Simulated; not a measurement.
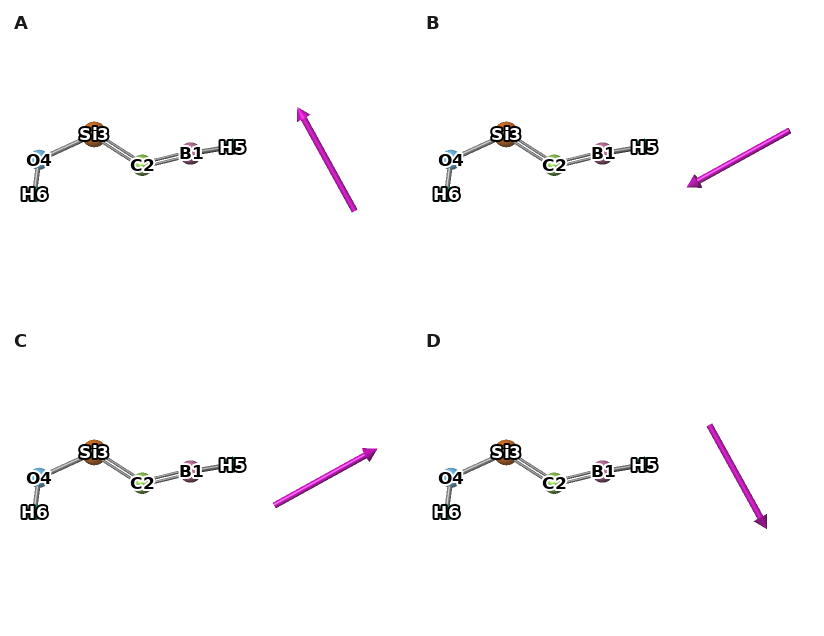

The same molecule four times, each with an arrow. State: neutral, doublet. The geometry was computed by an optimisation with PBE0-D4/def2-TZVP. No frequency run is at hand to confirm it as a minimum. Method: UKS PBE0-D4/def2-TZVP.

> Which arrow points along the dipole moment, from the negative to the positive end?

B. The dipole moment is 0.43 D; it points from the side of H5 to the side of H6 (the outermost atoms at the two ends).

The PBE0-D4/def2-TZVP relaxation behind this (6 atoms in its input) took 1.7 min (wall time) on 2 threads of Intel Xeon at 2.5 GHz. The host was shared with other jobs. The program was a development build.
